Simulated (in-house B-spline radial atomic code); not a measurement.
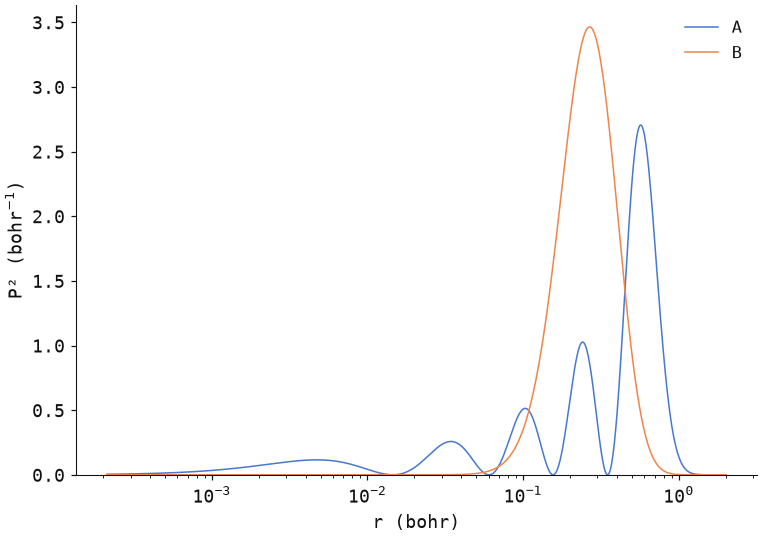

System: Am³⁴⁺ (Z = 95, 61 electrons), configuration [Kr] 4d10 4f14 5s1. The calculation used an in-house B-spline radial code at this level: Dirac-Hartree-Fock, average of configuration, Fermi nucleus, basis-set limit.

The plot shows the radial probability densities P² (large components) of 4f7/2 and 5s.

Q: Which curve belongs to which orbital?

Answer: A is 5s; B is 4f7/2. 4f7/2: outer maximum at 0.268 bohr, ⟨r⟩ = 0.322 bohr, 0 nodes, eigenvalue −1466 eV; 5s: outer maximum at 0.570 bohr, ⟨r⟩ = 0.575 bohr, 4 nodes, eigenvalue −1270 eV.

A run of the calculation behind this took 0.8 s of wall time on one thread (processor not recorded).
